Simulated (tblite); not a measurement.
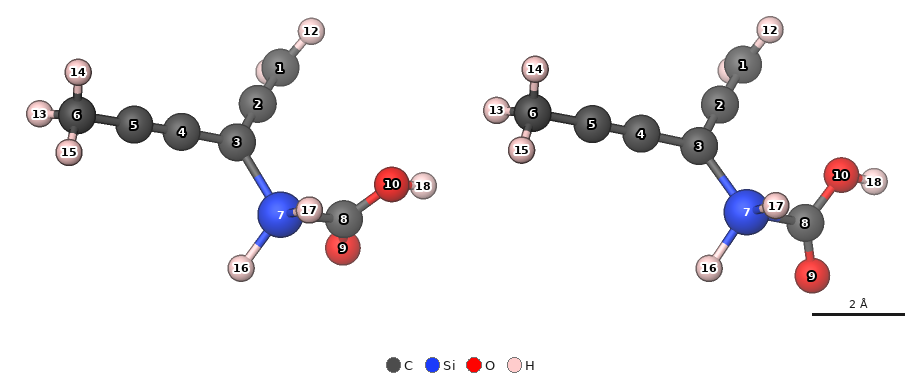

Two geometries of C$_{7}$H$_{8}$O$_{2}$Si, drawn at one scale. One is the start of a relaxation, the other its converged end. A ball-and-stick model, seen at a tilt.

Method: GFN2-xTB geometry optimisation, gas phase (tblite). 

**Which geometry has the lower energy?**

The left one is the relaxed one. The largest move after the best rigid fit is that of an O atom, 0.84 Å. By element the largest moves are O 0.84 Å, H 0.81 Å, C 0.29 Å, Si 0.15 Å. Some distances before and after: C–Si 1.806 → 1.898 Å, C–Si 1.835 → 1.916 Å, C–O 1.275 → 1.205 Å, H–O 1.030 → 0.974 Å. Among the angles between lasting bonds that change: H–C–H 128.6° → 116.4°, C–C–Si 127.9° → 117.4°, Si–C–O 121.3° → 111.5°. Among other motions, groups turn about C–Si by about 35°. The energy falls by 71.3 kJ/mol in 140 geometry steps.

Timing: the GFN2-xTB geometry optimisation behind this (18 atoms in its input) took 1.1 s of wall time on one thread of Arm Neoverse V2, with a peak memory of 0.18 GiB. The host was shared with other jobs, which can slow a run.
